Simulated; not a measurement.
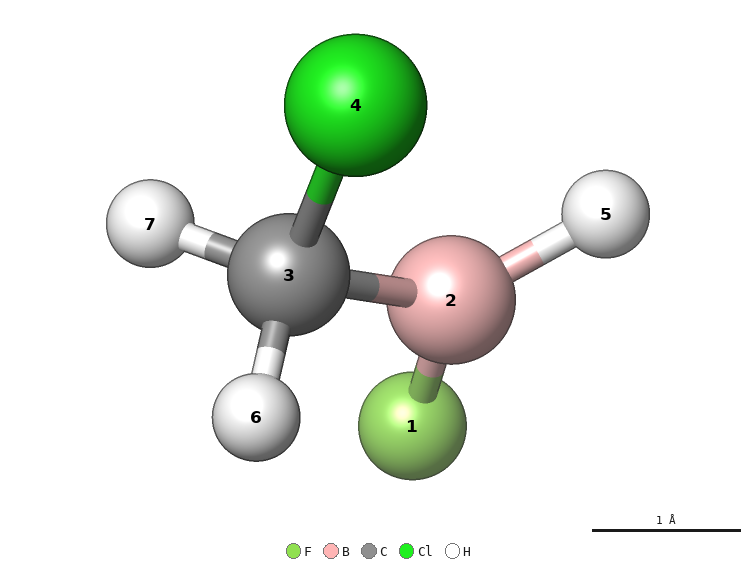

Orthographic view with a scale bar. The geometry was computed by an optimisation with PBE0-D4/def2-TZVP. No frequency run is at hand to confirm it as a minimum.

Give an XYZ file in the frame of the picture: x to the right, y up, z towards the viewer, origin at the mean of the atomic positions.

```xyz
7
CH3BClF
F    0.35  -0.99  -1.65
B    0.62  -0.13  -0.67
C   -0.48   0.04   0.43
Cl  -0.03   1.18   1.71
H    1.66   0.45  -0.70
H   -0.70  -0.93   0.90
H   -1.42   0.38  -0.02
```

Time and hardware: the PBE0-D4/def2-TZVP relaxation behind this (7 atoms in its input) took 16 s of wall time on 2 threads of Arm Neoverse V2. The host was shared, and the program was a development build.
